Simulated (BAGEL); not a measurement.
# CASCI(6 orbitals)/cc-pVTZ-DK (DKH2, density fitting with tzvpp-jkfit, Cartesian functions, 3 roots) run of C2H7N (dimethylamine)

What is the energy difference between two shapes of C2H7N (dimethylamine) at CASCI(6 orbitals)/cc-pVTZ-DK (DKH2, density fitting with tzvpp-jkfit, Cartesian functions, 3 roots)? 

The results are computed with BAGEL 1.2.2.

6 further runs of the same task are left out: 2 that didn't finish, 4 set aside as unsound or not needed.

## 1. The molecule

C2H7N: 10 atoms, total charge 0, spin state singlet. SMILES: `CNC`. The coordinates come from a PBE0-D4/def2-TZVP relaxation.

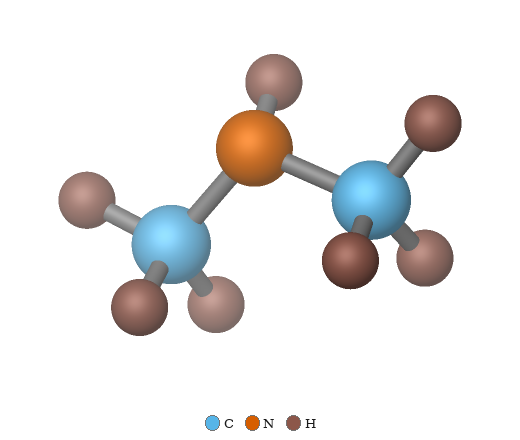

Viewed from a chosen angle; carbon blue, nitrogen orange, hydrogen brown.

## 2. The energy at CASCI(6 orbitals)/cc-pVTZ-DK (DKH2, density fitting with tzvpp-jkfit, Cartesian functions, 3 roots)

calc.json reads:

```json
{ "bagel": [

{
  "title": "molecule",
  "basis": "cc-pvtz-dk.json",
  "df_basis": "tzvpp-jkfit",
  "cartesian": "true",
  "dkh": "true",
  "finite_nucleus": "true",
  "geometry": [
    { "atom": "C", "xyz": [ -1.61892837,  0.76968545, -1.41502692 ] },
    { "atom": "N", "xyz": [ -0.86908504, -0.32956824,  0.96848464 ] },
    { "atom": "C", "xyz": [  1.78730297, -0.95223299,  1.05541204 ] },
    { "atom": "H", "xyz": [ -3.61051073,  1.30485589, -1.34926445 ] },
    { "atom": "H", "xyz": [ -1.39972014, -0.63268031, -2.91868200 ] },
    { "atom": "H", "xyz": [ -0.50720249,  2.44738430, -1.96323647 ] },
    { "atom": "H", "xyz": [ -1.30221027,  0.86341587,  2.39730656 ] },
    { "atom": "H", "xyz": [  2.18886977, -2.44681739, -0.31577324 ] },
    { "atom": "H", "xyz": [  2.28165532, -1.67373043,  2.92435118 ] },
    { "atom": "H", "xyz": [  3.04945105,  0.64949887,  0.61642866 ] }
  ]
},
{
  "title": "hf"
},
{
  "title": "fci",
  "nstate": 3,
  "ncore": 11,
  "norb": 6,
  "dipoles": "true"
}

]}
```

The basis set cc-pVTZ-DK is read from a file made from the Basis Set Exchange's data (not shown).

On the command line:

```console
$ BAGEL_NUM_THREADS=1 BAGEL calc.json > calc.out
```

Standard output:

```text
* using 1 threads per process

  ===============================================================
  ===============================================================

  Cartesian basis functions are used
  *** Geometry ***

  { "atom" : "C", "xyz" : [     -1.618928,      0.769685,     -1.415027 ] },
  { "atom" : "N", "xyz" : [     -0.869085,     -0.329568,      0.968485 ] },
  { "atom" : "C", "xyz" : [      1.787303,     -0.952233,      1.055412 ] },
  { "atom" : "H", "xyz" : [     -3.610511,      1.304856,     -1.349264 ] },
  { "atom" : "H", "xyz" : [     -1.399720,     -0.632680,     -2.918682 ] },
  { "atom" : "H", "xyz" : [     -0.507202,      2.447384,     -1.963236 ] },
  { "atom" : "H", "xyz" : [     -1.302210,      0.863416,      2.397307 ] },
  { "atom" : "H", "xyz" : [      2.188870,     -2.446817,     -0.315773 ] },
  { "atom" : "H", "xyz" : [      2.281655,     -1.673730,      2.924351 ] },
  { "atom" : "H", "xyz" : [      3.049451,      0.649499,      0.616429 ] },

  Number of auxiliary basis functions:      411

  Since a DF basis is specified, we compute 2- and 3-index integrals:
    o Being stored without compression. Storage requirement is 0.145 GB

  Number of basis functions:      210
  Number of electrons      :       26

    * METHOD: MOLECULE                             0.25

  *** RHF ***

  === Nuclear Repulsion ===
    84.5200592266

      * DIIS with orbital gradients will be used.

  === RHF iteration (cc-pvtz-dk.json) ===
      0        -96.22417383          0.09909186           0.10
      1       -107.38998928          0.11579820           0.10
      2       -133.10480091          0.03955678           0.10
      3       -133.76516217          0.02614865           0.10
      4       -133.96992597          0.01894111           0.10
      5       -134.18464215          0.00464151           0.10
      6       -134.20161076          0.00051133           0.11
      7       -134.20205154          0.00012224           0.16
      8       -134.20207463          0.00003962           0.11
      9       -134.20207713          0.00001265           0.11
     10       -134.20207742          0.00000396           0.11
     11       -134.20207745          0.00000098           0.11
     12       -134.20207745          0.00000035           0.11
     13       -134.20207745          0.00000012           0.11
     14       -134.20207745          0.00000004           0.10
     15       -134.20207745          0.00000001           0.11
     16       -134.20207745          0.00000000           0.12
    * SCF iteration converged.

    * Permanent dipole moment:
           (   -0.166605,    -0.360171,    -0.021286) a.u.

    * METHOD: HF                                   2.04

  ---------------------------
        FCI calculation
  ---------------------------

  Performs exactly the same way as Knowles & Handy 1984 CPL

  o alpha-beta strings
      length:            30
  o size of the space
      determinant space:  225
      spin-adapted space: 105

  o single displacement lists (alpha)
      length:           150
  o single displacement lists (beta)
      length:           150
 Constructing space of all determinants that can formed by removing 1 electron from 2 alpha and 2 beta electrons.

 Space is made up of 4 determinants.
  o forming links

     guess   0:   closed 11....               open ......
     guess   1:   closed 1.....               open .11...
     guess   2:   closed 1.....               open .1..1.

  === FCI iteration ===

      0  0      -134.20207745     1.03e-03      0.00
      0  1      -133.90555500     2.73e-03      0.00
      0  2      -133.85777883     3.02e-03      0.00

      1  0      -134.20229473     8.05e-05      0.00
      1  1      -133.90828037     3.09e-04      0.00
      1  2      -133.86087781     2.90e-04      0.00

      2  0      -134.20229648     6.91e-06      0.00
      2  1      -133.90831714     4.35e-05      0.00
      2  2      -133.86095717     1.84e-04      0.00

      3  0      -134.20229649     4.59e-07      0.00
      3  1      -133.90831763     4.06e-06      0.00
      3  2      -133.86096881     2.44e-05      0.00

      4  0      -134.20229649     2.71e-08      0.00
      4  1      -133.90831763     3.57e-07      0.00
      4  2      -133.86096897     2.09e-06      0.00

      5  0      -134.20229649     1.24e-09      0.00
      5  1      -133.90831763     2.91e-08      0.00
      5  2      -133.86096897     3.00e-07      0.00

      6  0 *    -134.20229649     6.43e-11      0.00
      6  1      -133.90831763     3.61e-09      0.00
      6  2      -133.86096897     3.73e-07      0.00

      7  0 *    -134.20229649     5.14e-11      0.00
      7  1      -133.90831763     1.99e-10      0.00
      7  2      -133.86096897     2.60e-08      0.00

      8  0 *    -134.20229649     5.15e-11      0.00
      8  1 *    -133.90831763     1.48e-11      0.00
      8  2      -133.86096897     2.39e-09      0.00

      9  0 *    -134.20229649     5.07e-11      0.00
      9  1 *    -133.90831763     1.41e-11      0.00
      9  2      -133.86096897     2.63e-10      0.00

     10  0 *    -134.20229649     5.01e-11      0.00
     10  1 *    -133.90831763     1.31e-11      0.00
     10  2 *    -133.86096897     2.60e-11      0.00

     * ci vector, state   0, <S^2> = -0.0000
       22....    -0.9998976323

     * ci vector, state   1, <S^2> = -0.0000
       2ab...    -0.6402425295
       2ba...    -0.6402425295
       2a..b.    -0.2951172407
       2b..a.    -0.2951172407

     * ci vector, state   2, <S^2> = 0.0000
       2a..b.     0.6408669121
       2b..a.     0.6408669121
       2ab...    -0.2924109518
       2ba...    -0.2924109518

    * Permanent dipole moment: state 0
           (   -0.164470,    -0.357553,    -0.022404) a.u.

    * Permanent dipole moment: state 1
           (   -0.503218,     1.096619,     1.458516) a.u.

    * Permanent dipole moment: state 2
           (    0.837186,    -0.656722,    -1.612505) a.u.

    * Permanent dipole moment: states 1 0
           (   -0.196010,    -0.117430,     0.188487) a.u.

    * Permanent dipole moment: states 2 0
           (   -0.262000,    -0.535413,    -0.012014) a.u.

    * Permanent dipole moment: states 2 1
           (    1.077930,    -0.241738,    -1.655138) a.u.

    * METHOD: FCI                                  0.13

  ===============================================================
```

Run time: 2.7 s. Hardware: 1 thread of Intel Xeon 6975P-C (Granite Rapids), shared host; peak memory 0.3 GiB.

The roots found:

| excited state | energy (eV) |
| --- | --- |
| 1 | 8.000 |
| 2 | 9.288 |

## 3. The distorted shape, same level

input.json reads:

```json
{ "bagel" : [

{
  "title" : "molecule",
  "basis" : "cc-pvtz-dk.json",
  "df_basis" : "tzvpp-jkfit",
  "angstrom" : false,
  "cartesian" : true,
  "dkh" : true,
  "finite_nucleus" : true,
  "geometry" : [
    { "atom" : "C", "xyz" : [ -1.56255406,  0.68050739, -1.42286740 ] },
    { "atom" : "N", "xyz" : [ -0.90400718, -0.34056266,  0.95655480 ] },
    { "atom" : "C", "xyz" : [  1.72225860, -0.87174011,  1.08412832 ] },
    { "atom" : "H", "xyz" : [ -3.62326072,  1.21918704, -1.32908974 ] },
    { "atom" : "H", "xyz" : [ -1.29730832, -0.65589370, -2.93368642 ] },
    { "atom" : "H", "xyz" : [ -0.44497948,  2.50534787, -2.00056234 ] },
    { "atom" : "H", "xyz" : [ -1.27036650,  0.78272834,  2.34156342 ] },
    { "atom" : "H", "xyz" : [  2.12359485, -2.38732692, -0.37564165 ] },
    { "atom" : "H", "xyz" : [  2.23807635, -1.73293744,  2.89974127 ] },
    { "atom" : "H", "xyz" : [  3.09710049,  0.64793984,  0.52184787 ] }
  ]
},
{ "title" : "hf" },
{ "title" : "fci", "nstate" : 3, "ncore" : 11, "norb" : 6, "dipoles" : true }

]}
```

The basis set cc-pVTZ-DK is read from a file made from the Basis Set Exchange's data (not shown).

On the command line:

```console
$ BAGEL_NUM_THREADS=1 BAGEL input.json > input.out
```

Standard output:

```text
* using 1 threads per process

  ===============================================================
  ===============================================================

  Cartesian basis functions are used
  *** Geometry ***

  { "atom" : "C", "xyz" : [     -1.562554,      0.680507,     -1.422867 ] },
  { "atom" : "N", "xyz" : [     -0.904007,     -0.340563,      0.956555 ] },
  { "atom" : "C", "xyz" : [      1.722259,     -0.871740,      1.084128 ] },
  { "atom" : "H", "xyz" : [     -3.623261,      1.219187,     -1.329090 ] },
  { "atom" : "H", "xyz" : [     -1.297308,     -0.655894,     -2.933686 ] },
  { "atom" : "H", "xyz" : [     -0.444979,      2.505348,     -2.000562 ] },
  { "atom" : "H", "xyz" : [     -1.270366,      0.782728,      2.341563 ] },
  { "atom" : "H", "xyz" : [      2.123595,     -2.387327,     -0.375642 ] },
  { "atom" : "H", "xyz" : [      2.238076,     -1.732937,      2.899741 ] },
  { "atom" : "H", "xyz" : [      3.097100,      0.647940,      0.521848 ] },

  Number of auxiliary basis functions:      411

  Since a DF basis is specified, we compute 2- and 3-index integrals:
    o Being stored without compression. Storage requirement is 0.145 GB

  Number of basis functions:      210
  Number of electrons      :       26

    * METHOD: MOLECULE                             0.27

  *** RHF ***

  === Nuclear Repulsion ===
    85.3530493310

      * DIIS with orbital gradients will be used.

  === RHF iteration (cc-pvtz-dk.json) ===
      0        -95.68798883          0.10085919           0.10
      1       -106.40942217          0.11519294           0.10
      2       -133.24443998          0.03630802           0.10
      3       -133.81829389          0.02407814           0.10
      4       -133.96377595          0.01871240           0.10
      5       -134.15462805          0.00676945           0.10
      6       -134.18806771          0.00100594           0.13
      7       -134.18916777          0.00028280           0.10
      8       -134.18925411          0.00007058           0.10
      9       -134.18926345          0.00001747           0.11
     10       -134.18926411          0.00000509           0.16
     11       -134.18926415          0.00000139           0.10
     12       -134.18926415          0.00000045           0.10
     13       -134.18926416          0.00000017           0.10
     14       -134.18926416          0.00000005           0.10
     15       -134.18926416          0.00000002           0.10
     16       -134.18926416          0.00000001           0.10
    * SCF iteration converged.

    * Permanent dipole moment:
           (   -0.136922,    -0.321901,    -0.053348) a.u.

    * METHOD: HF                                   2.03

  ---------------------------
        FCI calculation
  ---------------------------

  Performs exactly the same way as Knowles & Handy 1984 CPL

  o alpha-beta strings
      length:            30
  o size of the space
      determinant space:  225
      spin-adapted space: 105

  o single displacement lists (alpha)
      length:           150
  o single displacement lists (beta)
      length:           150
 Constructing space of all determinants that can formed by removing 1 electron from 2 alpha and 2 beta electrons.

 Space is made up of 4 determinants.
  o forming links

     guess   0:   closed 11....               open ......
     guess   1:   closed 1.....               open .11...
     guess   2:   closed 1.....               open .1..1.

  === FCI iteration ===

      0  0      -134.18926416     1.20e-03      0.00
      0  1      -133.88573499     2.91e-03      0.00
      0  2      -133.84242847     3.26e-03      0.00

      1  0      -134.18956507     9.35e-05      0.00
      1  1      -133.88947663     4.58e-04      0.00
      1  2      -133.84626988     3.45e-04      0.00

      2  0      -134.18956747     7.99e-06      0.00
      2  1      -133.88957483     1.04e-04      0.00
      2  2      -133.84634330     1.80e-04      0.00

      3  0      -134.18956748     6.45e-07      0.00
      3  1      -133.88957989     2.06e-05      0.00
      3  2      -133.84638357     1.21e-04      0.00

      4  0      -134.18956748     4.13e-08      0.00
      4  1      -133.88958001     2.09e-06      0.00
      4  2      -133.84638801     1.43e-05      0.00

      5  0      -134.18956748     2.68e-09      0.00
      5  1      -133.88958001     2.06e-07      0.00
      5  2      -133.84638807     1.93e-06      0.00

      6  0      -134.18956748     1.47e-10      0.00
      6  1      -133.88958001     2.31e-08      0.00
      6  2      -133.84638807     2.92e-07      0.00

      7  0 *    -134.18956748     8.08e-12      0.00
      7  1      -133.88958001     2.17e-09      0.00
      7  2      -133.84638807     3.91e-08      0.00

      8  0 *    -134.18956748     7.82e-12      0.00
      8  1      -133.88958001     1.46e-10      0.00
      8  2      -133.84638807     4.49e-09      0.00

      9  0 *    -134.18956748     7.74e-12      0.00
      9  1 *    -133.88958001     1.05e-11      0.00
      9  2      -133.84638807     4.03e-10      0.00

     10  0 *    -134.18956748     7.73e-12      0.00
     10  1 *    -133.88958001     9.75e-12      0.00
     10  2 *    -133.84638807     2.55e-11      0.00

     * ci vector, state   0, <S^2> = 0.0000
       22....    -0.9998538108

     * ci vector, state   1, <S^2> = 0.0000
       2ab...     0.6565766370
       2ba...     0.6565766370
       2a..b.    -0.2492874448
       2b..a.    -0.2492874448

     * ci vector, state   2, <S^2> = -0.0000
       2a..b.    -0.6571933951
       2b..a.    -0.6571933951
       2ab...    -0.2476859985
       2ba...    -0.2476859985
       2a.b..    -0.0525246953
       2b.a..    -0.0525246953

    * Permanent dipole moment: state 0
           (   -0.133385,    -0.317875,    -0.055680) a.u.

    * Permanent dipole moment: state 1
           (   -0.497788,     0.990602,     1.173167) a.u.

    * Permanent dipole moment: state 2
           (    0.645965,    -0.560878,    -1.271545) a.u.

    * Permanent dipole moment: states 1 0
           (   -0.255587,    -0.248955,     0.172242) a.u.

    * Permanent dipole moment: states 2 0
           (    0.282678,     0.626422,     0.006893) a.u.

    * Permanent dipole moment: states 2 1
           (   -1.224975,     0.385248,     1.902281) a.u.

    * METHOD: FCI                                  0.12

  ===============================================================
```

Run time: 2.7 s. Hardware: 1 thread of Intel Xeon 6975P-C (Granite Rapids), shared host; peak memory 0.3 GiB.

The roots found:

| excited state | energy (eV) |
| --- | --- |
| 1 | 8.163 |
| 2 | 9.338 |

## 4. Summary of results

Level: CASCI(6 orbitals)/cc-pVTZ-DK (DKH2, density fitting with tzvpp-jkfit, Cartesian functions, 3 roots), 11 inactive orbitals.

| quantity | value |
| --- | --- |
| first shape: energy of the lowest of 3 roots | -134.20230 Eh |
| first shape: dipole moment (lowest root) | 1.00 D |
| first shape: lowest excitation energy | 8.00 eV |
| distorted shape: energy of the lowest of 3 roots | -134.18957 Eh |
| distorted shape: dipole moment (lowest root) | 0.89 D |
| distorted shape: lowest excitation energy | 8.16 eV |
| energy change with the atoms displaced | 0.346 eV |

What this shows: With the atoms displaced the energy rises by 0.35 eV (33.4 kJ/mol). The first shape isn't relaxed at this level, so the change isn't measured from a minimum. The basis has no diffuse functions, so Rydberg states are missing or pushed up, and the true lowest state may lie lower.
